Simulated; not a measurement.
# Ga2B: a trial structure relaxed

Where does this trial cell of Ga2B go when cell and atoms are let free?

Computed with an electronic-structure code (DFT PBE, scalar-relativistic, plane waves, PAW, unless a step's input says otherwise).

## Step 1: The starting structure

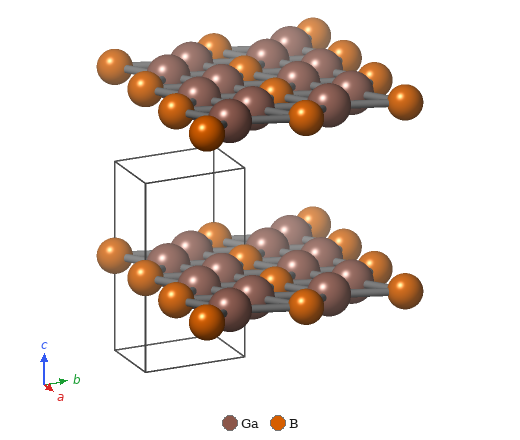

The starting structure, seen slightly off an axis (gallium brown, boron orange). 3×2×2 cells are drawn. Atoms on the faces are drawn again on the opposite ones.

As a file:

```
Ga B
1.0
     3.28095    0.00000    0.00000
    -1.64047    2.84138    0.00000
     0.00000    0.00000    4.63234
Ga B
2 1
Direct
  0.33333 0.66667 0.50000
  0.66667 0.33333 0.50000
  0.00000 0.00000 0.50000
```

A structure generator made this guess: random cell by space group and Wyckoff sites (P6/mmm, No. 191). Lengths come from tabulated atomic sizes and are only a guess.

## Step 2: The guess as it stands, on a coarse mesh

Contents of input.yaml:

```yaml
crystal:
  lattice:
    - [3.28094687, 0.0, 0.0]
    - [-1.64047344, 2.84138334, 0.0]
    - [0.0, 0.0, 4.63233956]
  atoms:
    - { symbol: Ga, position: [0.33333333, 0.66666667, 0.5] }
    - { symbol: Ga, position: [0.66666667, 0.33333333, 0.5] }
    - { symbol: B, position: [0.0, 0.0, 0.5] }
basis:
  ecutwfc: 420
kpoints:
  mp_grid: { grid: [6, 6, 4] }
hamiltonian:
  xc: pbe
scf:
  occupations: { method: gaussian, width: 0.1 }
  lower_state_search: "off"
output:
  forces: true
  stress: true
  eigenvalues: true
```

Command:

```sh
$ dft run input.yaml --threads 1 --pin off --max-ram 2560MiB --backend cpu --events-out ev --progress --plain --runs-dir out
```

The log of the run, shortened:

```text
[...]
SCF converged after 7 iterations
Free energy (F): -7709.510287 eV
[...]
E sigma→0 (E₀):  -7709.506529 eV
Entropy (-TS):   -0.007516 eV (-2.505 meV/atom)
Fermi energy:    11.158118 eV
[...]
--- Forces (eV/Å), atoms counted from 1 ---
  atom   1  Ga    -0.00000000    -0.00000000    -0.00000000
  atom   2  Ga     0.00000000     0.00000000     0.00000000
  atom   3  B      0.00000000     0.00000000     0.00000000
[...]
--- Stress (GPa, compression-positive) ---
      167.692999      -0.000000       0.000000
       -0.000000     167.692999       0.000000
        0.000000       0.000000      -1.333060
  P = ⅓ Tr σ = 111.3510 GPa (1113.510 kbar)
--- Band table (eV; the first three rows and the last of 21) ---
  k-point 0: bands = ["-9.7815", "-8.5082", "-8.5082", "-8.5053", "-8.5053", "-8.0985", "-8.0985", "-6.8916", "-6.8916", "-6.6442", "-5.1717", "3.8037", "8.5055", "8.5055", "11.1095", "11.1095", "11.4978", "15.0880", "17.7047"]
[...]
```

It took 1.7 s on 1 thread of Arm Neoverse V2, shared host; peak memory 0.29 GiB.

The probe gives pressure 111.4 GPa, largest force 0.00 eV/Å, gap on this mesh none (metal). A guess like this is first relaxed loosely on the coarse mesh.

## Step 3: Coarse relaxation

Edit input.yaml of step 2 so:

```diff
@@ -22 +22,6 @@
   eigenvalues: true
+relax:
+  adjacent_minimum: "off"
+  f_tol: 0.04
+  max_steps: 70
+  cell: { stress_tol: 0.4 }
```

Command:

```sh
$ dft run input.yaml --threads 1 --pin off --max-ram 2560MiB --backend cpu --events-out ev --progress --plain --runs-dir out
```

The log of the run:

```text
Warning: RAYON_NUM_THREADS=1 ignored (pool sized by the plan → 1); use --threads N
Engine: dft, aarch64-unknown-linux-gnu
Pseudopotentials: kind: paw
Pseudopotential: Ga, paw, valence charge 13, recommended cutoff 420 eV (normal), Ga.paw
Pseudopotential: B, paw, valence charge 3, recommended cutoff 420 eV (normal), B.paw
Functional definition: PBE
  parameter kappa = 0.804
  parameter beta = 0.06672455060314922
  exchange = pbe_x(kappa = kappa, mu = beta*pi^2/3)
  correlation = pbe_c(beta = beta)
Crystal: 3 atoms, lattice volume = 43.185 Å³
Basis set: ecut = 420 eV, 903 PW (Γ), exchange–correlation on 48×48×64 points (8 copies of the dense FFT grid, shifted against one another)
Bands: 19, of which v1, the nominal top of the filled ones, is band 15 counted from 1 (14 counted from 0)
Symmetry: 24 space group operations
Space group: P6/mmm (ITA 191), of the structure as read, at distance tolerance 3.5e-5 Å
k-points: 21 of 144
Non-local potential: Ga, projectors of the file, l = 0: 2, l = 1: 2, l = 2: 3, l = 3: 1
Non-local potential: B, projectors of the file, l = 0: 2, l = 1: 2, l = 2: 1
PAW form: soft (Blöchl's): semilocal exchange-correlation on the pseudo side does not see the compensation charge
PAW one-centre angular grid: Ga, 590 points (default); XC on 64 Gauss nodes
PAW one-centre angular grid: B, 110 points (default); XC on 64 Gauss nodes
Initial density: superposition of atomic densities (neutral atoms: chi_scale 0, normalization atom), corrected by the library's trained network
Initial wavefunctions: pseudopotential atomic-orbital guess
Functional: x = pbe(κ = 0.804, μ = 0.2195149727645171), c = pbe(β = 0.06672455060314922)
SCF iter   1: F=—  HF=-7709.565427 eV  |F-HF|=—  |Δ(HF+E_count)|=         —  Δρ=2.00e-2  dr2=1.34e-1  ethr=1.77e-3  ⟨swp⟩=6.2  Hψ=2206  notcnv=0
preconditioner: auto → LDOS  [insulator: Δε(μ)=0.143 eV  Ē_g=19.408 eV  σ=0.100 eV  W_gap=0.68  n_scr=8 (ndim 8)  ℏωp=30.4 eV  f_vac=0.244  D(μ)=0.87/eV (n_scr^D=2)  ε∞_Penn≈3.5  β→1.0]
SCF iter   2: F=—  HF=-7709.511881 eV  |F-HF|=—  |Δ(HF+E_count)|=   5.35e-2  Δρ=6.09e-3  dr2=1.08e-2  ethr=4.62e-4  ⟨swp⟩=3.3  Hψ=931  notcnv=0  defer=5
SCF iter   3: F=—  HF=-7709.511188 eV  |F-HF|=—  |Δ(HF+E_count)|=   6.93e-4  Δρ=2.09e-3  dr2=9.48e-4  ethr=3.74e-5  ⟨swp⟩=2.0  Hψ=786  notcnv=0  defer=5
SCF iter   4: F=—  HF=-7709.510257 eV  |F-HF|=—  |Δ(HF+E_count)|=   9.31e-4  Δρ=5.50e-4  dr2=1.13e-4  ethr=3.27e-6  ⟨swp⟩=2.0  Hψ=717  notcnv=0  defer=5
SCF iter   5: F=—  HF=-7709.510277 eV  |F-HF|=—  |Δ(HF+E_count)|=   2.07e-5  Δρ=1.84e-4  dr2=1.19e-5  ethr=3.89e-7  ⟨swp⟩=2.4  Hψ=681  notcnv=0  defer=5
SCF iter   6: F=—  HF=-7709.510287 eV  |F-HF|=—  |Δ(HF+E_count)|=   9.90e-6  Δρ=2.35e-5  dr2=2.37e-7  ethr=4.10e-8  ⟨swp⟩=2.0  Hψ=495  notcnv=0  defer=5
SCF iter   7: F=-7709.510287 eV  HF=-7709.510287 eV  |F-HF|=3.97e-10  |Δ(HF+E_count)|=   1.31e-7  Δρ=2.42e-6  dr2=1.92e-9  ethr=3.45e-10  ⟨swp⟩=7.9  Hψ=2093  notcnv=0
SCF 1 converged in 7 iterations: F = -7709.510287 eV  dr2 = 1.92e-9
relax step   1: F+E_penalty+E_count = -7709.51028747 eV  Δ(F+E_penalty+E_count) = +0.000e0 eV  max|allowed force component| = 8.635e-17 eV/Å  Δτ_max = 0.0000 Å  P = +111.351 GPa  Ω = 43.185 Å³  (7 SCF iters, dr2 threshold 1.00e-7 eV, accepted)
[... from here on, the SCF cycles and remarks between the steps are left out ...]
relax step   2: F+E_penalty+E_count = -7713.19017419 eV  Δ(F+E_penalty+E_count) = -3.680e0 eV  max|allowed force component| = 7.401e-17 eV/Å  Δτ_max = 0.0000 Å  P = +71.121 GPa  Ω = 47.566 Å³  energy of the carried Pulay correction = -5.328e-3 eV  (8 SCF iters, dr2 threshold 3.00e-7 eV, accepted)
relax step   3: F+E_penalty+E_count = -7715.62911960 eV  Δ(F+E_penalty+E_count) = -2.439e0 eV  max|allowed force component| = 1.542e-16 eV/Å  Δτ_max = 0.0000 Å  P = +42.485 GPa  Ω = 52.000 Å³  energy of the carried Pulay correction = -1.022e-2 eV  (7 SCF iters, dr2 threshold 3.00e-7 eV, accepted)
relax step   4: F+E_penalty+E_count = -7717.08181795 eV  Δ(F+E_penalty+E_count) = -1.453e0 eV  max|allowed force component| = 7.401e-17 eV/Å  Δτ_max = 0.0000 Å  P = +23.888 GPa  Ω = 56.604 Å³  energy of the carried Pulay correction = -1.485e-2 eV  (7 SCF iters, dr2 threshold 3.00e-7 eV, accepted)
relax step   5: F+E_penalty+E_count = -7717.78353169 eV  Δ(F+E_penalty+E_count) = -7.017e-1 eV  max|allowed force component| = 1.049e-16 eV/Å  Δτ_max = 0.0000 Å  P = +7.350 GPa  Ω = 61.721 Å³  energy of the carried Pulay correction = -1.953e-2 eV  (7 SCF iters, dr2 threshold 3.00e-7 eV, accepted)
relax step   6: F+E_penalty+E_count = -7717.89191172 eV  Δ(F+E_penalty+E_count) = -1.084e-1 eV  max|allowed force component| = 6.168e-17 eV/Å  Δτ_max = 0.0000 Å  P = +1.120 GPa  Ω = 62.441 Å³  energy of the carried Pulay correction = -2.017e-2 eV  (6 SCF iters, dr2 threshold 3.00e-7 eV, accepted)
relax step   7: F+E_penalty+E_count = -7717.90183982 eV  Δ(F+E_penalty+E_count) = -9.928e-3 eV  max|allowed force component| = 1.264e-16 eV/Å  Δτ_max = 0.0000 Å  P = +0.140 GPa  Ω = 61.369 Å³  energy of the carried Pulay correction = -1.925e-2 eV  (5 SCF iters, dr2 threshold 3.00e-7 eV, accepted)
relax step   8: F+E_penalty+E_count = -7717.90569584 eV  Δ(F+E_penalty+E_count) = -3.856e-3 eV  max|allowed force component| = 1.049e-16 eV/Å  Δτ_max = 0.0000 Å  P = -0.280 GPa  Ω = 60.086 Å³  energy of the carried Pulay correction = -1.812e-2 eV  (7 SCF iters, accepted)
relax step   9: F+E_penalty+E_count = -7717.94848184 eV  Δ(F+E_penalty+E_count) = -4.279e-2 eV  max|allowed force component| = 2.776e-17 eV/Å  Δτ_max = 0.0000 Å  P = -0.779 GPa  Ω = 57.162 Å³  energy of the carried Pulay correction = -1.544e-2 eV  (8 SCF iters, accepted)
relax step  10: F+E_penalty+E_count = -7718.00455589 eV  Δ(F+E_penalty+E_count) = -5.607e-2 eV  max|allowed force component| = 1.141e-16 eV/Å  Δτ_max = 0.0000 Å  P = -0.827 GPa  Ω = 54.286 Å³  energy of the carried Pulay correction = -1.264e-2 eV  (5 SCF iters, dr2 threshold 3.00e-7 eV, accepted)
relax step  11: F+E_penalty+E_count = -7718.06616797 eV  Δ(F+E_penalty+E_count) = -6.161e-2 eV  max|allowed force component| = 8.635e-17 eV/Å  Δτ_max = 0.0000 Å  P = +1.109 GPa  Ω = 51.094 Å³  energy of the carried Pulay correction = -9.345e-3 eV  (6 SCF iters, dr2 threshold 3.00e-7 eV, accepted)
relax step  12: F+E_penalty+E_count = -7718.16389985 eV  Δ(F+E_penalty+E_count) = -9.773e-2 eV  max|allowed force component| = 2.467e-17 eV/Å  Δτ_max = 0.0000 Å  P = +0.797 GPa  Ω = 48.454 Å³  energy of the carried Pulay correction = -6.449e-3 eV  (6 SCF iters, dr2 threshold 3.00e-7 eV, accepted)
relax step  13: F+E_penalty+E_count = -7718.27620564 eV  Δ(F+E_penalty+E_count) = -1.123e-1 eV  max|allowed force component| = 6.322e-17 eV/Å  Δτ_max = 0.0000 Å  P = -0.291 GPa  Ω = 45.717 Å³  energy of the carried Pulay correction = -3.264e-3 eV  (6 SCF iters, dr2 threshold 3.00e-7 eV, accepted)
relax step  14: F+E_penalty+E_count = -7718.29663622 eV  Δ(F+E_penalty+E_count) = -2.043e-2 eV  max|allowed force component| = 4.934e-17 eV/Å  Δτ_max = 0.0000 Å  P = +2.707 GPa  Ω = 42.658 Å³  energy of the carried Pulay correction = +5.398e-4 eV  (6 SCF iters, dr2 threshold 3.00e-7 eV, accepted)
relax step  15: F+E_penalty+E_count = -7718.30629735 eV  Δ(F+E_penalty+E_count) = -9.661e-3 eV  max|allowed force component| = 8.018e-17 eV/Å  Δτ_max = 0.0000 Å  P = +1.224 GPa  Ω = 42.788 Å³  energy of the carried Pulay correction = +3.687e-4 eV  (6 SCF iters, dr2 threshold 3.00e-7 eV, accepted)
relax step  16: F+E_penalty+E_count = -7718.32409930 eV  Δ(F+E_penalty+E_count) = -1.780e-2 eV  max|allowed force component| = 1.542e-17 eV/Å  Δτ_max = 0.0000 Å  P = -5.929 GPa  Ω = 41.485 Å³  energy of the carried Pulay correction = +2.055e-3 eV  (6 SCF iters, dr2 threshold 3.00e-7 eV, accepted)
relax step  17: F+E_penalty+E_count = -7718.41732859 eV  Δ(F+E_penalty+E_count) = -9.323e-2 eV  max|allowed force component| = 1.234e-17 eV/Å  Δτ_max = 0.0000 Å  P = -1.424 GPa  Ω = 38.556 Å³  energy of the carried Pulay correction = +6.070e-3 eV  (6 SCF iters, dr2 threshold 3.00e-7 eV, accepted)
relax step  18: F+E_penalty+E_count = -7718.26956586 eV  Δ(F+E_penalty+E_count) = +1.478e-1 eV  max|allowed force component| = 4.318e-17 eV/Å  Δτ_max = 0.0000 Å  P = +13.630 GPa  Ω = 37.250 Å³  energy of the carried Pulay correction = +7.977e-3 eV  (6 SCF iters, dr2 threshold 3.00e-7 eV, rejected (line search))
relax step  19: F+E_penalty+E_count = -7718.41947763 eV  Δ(F+E_penalty+E_count) = -2.149e-3 eV  max|allowed force component| = 3.855e-17 eV/Å  Δτ_max = 0.0000 Å  P = +1.808 GPa  Ω = 38.757 Å³  energy of the carried Pulay correction = +5.791e-3 eV  (7 SCF iters, accepted)
relax step  20: F+E_penalty+E_count = -7718.43678383 eV  Δ(F+E_penalty+E_count) = -1.731e-2 eV  max|allowed force component| = 3.065e-17 eV/Å  Δτ_max = 0.0000 Å  P = -0.438 GPa  Ω = 38.709 Å³  energy of the carried Pulay correction = +5.855e-3 eV  (6 SCF iters, dr2 threshold 3.00e-7 eV, accepted)
relax step  21: F+E_penalty+E_count = -7718.43699685 eV  Δ(F+E_penalty+E_count) = -2.130e-4 eV  max|allowed force component| = 4.472e-17 eV/Å  Δτ_max = 0.0000 Å  P = -0.138 GPa  Ω = 38.693 Å³  energy of the carried Pulay correction = +5.878e-3 eV  (4 SCF iters, dr2 threshold 3.00e-7 eV, accepted)
relax step  22: F+E_penalty+E_count = -7718.97489888 eV  Δ(F+E_penalty+E_count) = -5.379e-1 eV  max|allowed force component| = 4.318e-17 eV/Å  Δτ_max = 0.0000 Å  P = +14.181 GPa  Ω = 38.693 Å³  stress off target by 2.13e1 GPa  SCF on the basis re-selected at this cell (its energy is not comparable with the rows above)  (8 SCF iters)
relax step  23: F+E_penalty+E_count = -7719.11022460 eV  Δ(F+E_penalty+E_count) = -1.353e-1 eV  max|allowed force component| = 2.005e-17 eV/Å  Δτ_max = 0.0000 Å  P = +8.988 GPa  Ω = 40.104 Å³  energy of the carried Pulay correction = -9.828e-4 eV  (5 SCF iters, dr2 threshold 3.00e-7 eV, accepted)
relax step  24: F+E_penalty+E_count = -7719.22730674 eV  Δ(F+E_penalty+E_count) = -1.171e-1 eV  max|allowed force component| = 3.007e-17 eV/Å  Δτ_max = 0.0000 Å  P = +2.270 GPa  Ω = 42.603 Å³  energy of the carried Pulay correction = -2.665e-3 eV  (6 SCF iters, dr2 threshold 3.00e-7 eV, accepted)
relax step  25: F+E_penalty+E_count = -7719.23765993 eV  Δ(F+E_penalty+E_count) = -1.035e-2 eV  max|allowed force component| = 1.156e-17 eV/Å  Δτ_max = 0.0000 Å  P = -0.649 GPa  Ω = 44.136 Å³  energy of the carried Pulay correction = -3.647e-3 eV  (6 SCF iters, dr2 threshold 3.00e-7 eV, accepted)
relax step  26: F+E_penalty+E_count = -7719.23889849 eV  Δ(F+E_penalty+E_count) = -1.239e-3 eV  max|allowed force component| = 2.621e-17 eV/Å  Δτ_max = 0.0000 Å  P = -0.008 GPa  Ω = 43.775 Å³  energy of the carried Pulay correction = -3.416e-3 eV  (6 SCF iters, dr2 threshold 3.00e-7 eV, accepted)
relax step  27: F+E_penalty+E_count = -7719.23894710 eV  Δ(F+E_penalty+E_count) = -4.861e-5 eV  max|allowed force component| = 2.236e-17 eV/Å  Δτ_max = 0.0000 Å  P = -0.073 GPa  Ω = 43.814 Å³  energy of the carried Pulay correction = -3.442e-3 eV  (6 SCF iters, dr2 threshold 3.00e-7 eV, accepted)
relax step  28: F+E_penalty+E_count = -7719.24350742 eV  Δ(F+E_penalty+E_count) = -4.560e-3 eV  max|allowed force component| = 2.082e-17 eV/Å  Δτ_max = 0.0000 Å  P = -0.001 GPa  Ω = 43.814 Å³  stress off target by 1.69e-1 GPa  SCF on the basis re-selected at this cell (its energy is not comparable with the rows above)  (6 SCF iters)
basis re-selected at this cell: Δ(F+E_penalty+E_count) = -4.560e-3 eV, ΔP = +0.072 GPa vs the last step (what re-selecting the basis moved, of the pressure what is left beyond the Pulay correction that the steps carried, after the strain that the cell walked since its last selection, with what the two solves' SCF thresholds leave and, on support functions, any second-order correction that the steps lacked; it is no measure of the basis error at this ecutwfc). The dense FFT grid was sized anew with the basis: this SCF ran on 32×32×18 points, the steps before it on 30×30×18, so part of this shift can come from that change (see relax.cell in the input reference). This SCF's stress stands 1.69e-1 GPa from its target on what of the cell is left free (relax.cell.stress_tol is 4.00e-1 GPa) and its largest allowed force component is 2.08e-17 eV/Å (relax.f_tol is 4.00e-2 eV/Å): within both
SCF converged after 6 iterations
Free energy (F): -7719.243507 eV
Harris-Foulkes:  -7719.243507 eV  (|F-HF|=1.18e-11)
Internal energy: -7719.234828 eV  (E = F + TS)
E sigma→0 (E₀):  -7719.239168 eV
Entropy (-TS):   -0.008679 eV (-2.893 meV/atom)
Fermi energy:    9.907965 eV
--- Per-component energies (eV) ---
  E_band       = -52.349990
  E_kinetic    = 269.864293
  E_local      = -3825.680257  (includes V_loc(G=0)·N_el)
  E_nonlocal   = 858.782515
  E_hartree    = 1806.054452
  E_xc         = -168.897588
  E_vxc        = -152.106442  (∫ρ·V_xc dr)
  E_paw        = -4050.389985  (= ΣΔE_a)
  E_vpaw       = -815.318743  (= ΣTr[D̂ρ^β])
  E_aug_tail   = -0.000209  (compensation charges beyond the density's cutoff)
  E_ewald      = -2608.968050
  E_smearing   = -0.008679  (= −TS)
  E_closure    = -0.000000  (closes the sum)
  Σ components = -7719.243507   (vs F -7719.243507, Δ=0.00e0)
--- Forces (eV/Å), atoms counted from 1 ---
  atom   1  Ga     0.00000000    -0.00000000    -0.00000000
  atom   2  Ga    -0.00000000     0.00000000     0.00000000
  atom   3  B     -0.00000000     0.00000000     0.00000000
  max |Σ_I F_I| component: 6.94e-18 eV/Å
--- Stress (GPa, compression-positive) ---
        0.082957      -0.000000      -0.000000
       -0.000000       0.082957      -0.000000
       -0.000000       0.000000      -0.168958
  P = ⅓ Tr σ = -0.0010 GPa (-0.010 kbar)
--- Band table (eV; the first three rows and the last of 21) ---
  k-point 0: bands = ["-5.4948", "-5.3318", "-5.0434", "-5.0434", "-4.9412", "-4.9412", "-4.8003", "-4.8003", "-4.6875", "-4.6875", "-2.1254", "6.3385", "7.1577", "7.7540", "7.7540", "8.1690", "8.1690", "16.9939", "20.9388"]
  k-point 1: bands = ["-5.1647", "-5.0488", "-5.0488", "-4.9784", "-4.9784", "-4.9175", "-4.9175", "-4.9029", "-4.8321", "-4.8321", "-0.6305", "7.4519", "8.4471", "8.9436", "8.9436", "9.7480", "9.7480", "11.1749", "16.8477"]
  k-point 2: bands = ["-5.2157", "-5.2157", "-4.9970", "-4.9970", "-4.9814", "-4.9814", "-4.8683", "-4.8683", "-4.8682", "-4.4676", "3.2684", "4.7605", "10.4762", "10.8259", "10.8259", "11.5111", "11.7335", "12.6126", "12.6126"]
  k-point 20: bands = ["-5.2667", "-5.1630", "-5.1160", "-5.1160", "-4.9837", "-4.9837", "-4.9585", "-4.6620", "-4.5782", "-4.5782", "5.6616", "6.2750", "6.2750", "7.6596", "7.9855", "7.9855", "14.5283", "14.5283", "15.0855"]
--- Relaxed structure (26 steps of the walk, 25 accepted, 2 SCFs on fresh bases) ---
  F+E_penalty+E_count = -7719.24350742 eV   max|allowed force component| = 2.082e-17 eV/Å   (the final SCF, on the basis selected at the relaxed cell)
  cell:  # Å, volume = 43.8135 Å³
    - [4.516201065262635, 3.973593585956245e-9, 2.191298229617355e-33]
    - [-2.2581005360725506, 3.911144849128988, -4.631127355696184e-33]
    - [3.7719838429774756e-33, -4.407711456962442e-33, 2.480453377541609]
  atoms:
    - { symbol: Ga, position: [0.3333333333333333, 0.6666666666666667, 0.5] }
    - { symbol: Ga, position: [0.6666666666666665, 0.33333333333333337, 0.5] }
    - { symbol: B, position: [-7.190375878758207e-35, -5.413099358165594e-36, 0.5] }
```

Wall time 34 s (1 thread of Arm Neoverse V2, shared host); peak memory 0.31 GiB.

The steps of the relaxation:

```
step  energy from step 1 (eV/cell)  largest force component (eV/Å)  pressure (GPa)  volume (Å³)
   1                        0.0000                          0.0000          111.35        43.18
   2                       -3.6799                          0.0000           71.12        47.57
   3                       -6.1188                          0.0000           42.49        52.00
   4                       -7.5715                          0.0000           23.89        56.60
   5                       -8.2732                          0.0000            7.35        61.72
   6                       -8.3816                          0.0000            1.12        62.44
   7                       -8.3916                          0.0000            0.14        61.37
   8                       -8.3954                          0.0000           -0.28        60.09
   9                       -8.4382                          0.0000           -0.78        57.16
  10                       -8.4943                          0.0000           -0.83        54.29
  11                       -8.5559                          0.0000            1.11        51.09
  12                       -8.6536                          0.0000            0.80        48.45
  13                       -8.7659                          0.0000           -0.29        45.72
  14                       -8.7863                          0.0000            2.71        42.66
  15                       -8.7960                          0.0000            1.22        42.79
  16                       -8.8138                          0.0000           -5.93        41.48
  17                       -8.9070                          0.0000           -1.42        38.56
  18                       -8.7593                          0.0000           13.63        37.25
  19                       -8.9092                          0.0000            1.81        38.76
  20                       -8.9265                          0.0000           -0.44        38.71
  21                       -8.9267                          0.0000           -0.14        38.69
  22                       -9.4646                          0.0000           14.18        38.69
  23                       -9.5999                          0.0000            8.99        40.10
  24                       -9.7170                          0.0000            2.27        42.60
  25                       -9.7274                          0.0000           -0.65        44.14
  26                       -9.7286                          0.0000           -0.01        43.78
  27                       -9.7287                          0.0000           -0.07        43.81
  28                       -9.7332                          0.0000            0.00        43.81
```

Step 1 is the start. Steps 22, 28 each repeat the geometry before them on a plane-wave basis chosen anew, so the energy can jump there without any move. Step 18 was tried and not accepted.

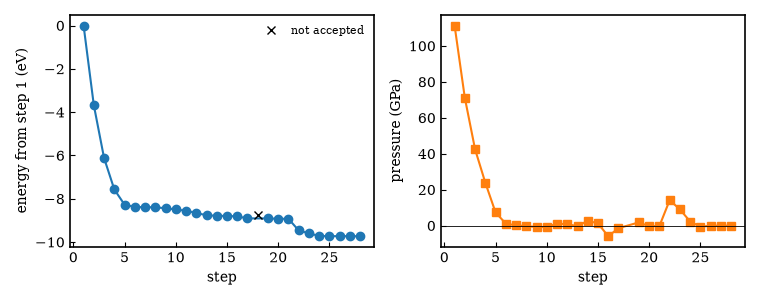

Energy and pressure along the relaxation.

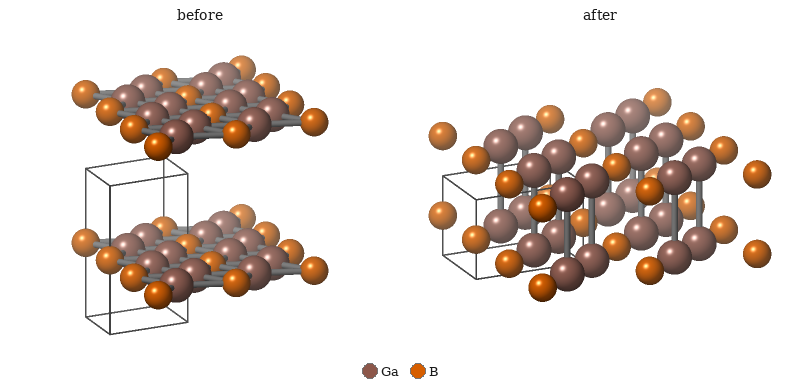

The structure before (left) and after (right) the relaxation, drawn at the same scale.

|  | before | after | change |
| --- | --- | --- | --- |
| a (Å) | 3.281 | 4.516 | +37.6 % |
| b (Å) | 3.281 | 4.516 | +37.6 % |
| c (Å) | 4.632 | 2.480 | -46.5 % |
| volume (Å³/atom) | 14.39 | 14.60 | +1.5 % |
| shortest distance (Å) | 1.894 | 2.480 | +30.9 % |
| space group (0.01 Å) | P6/mmm | P6/mmm | same |

Forces and stress were held to the start's 24 operations: a distortion of lower symmetry was not tested.

[end of part 1 of 3]
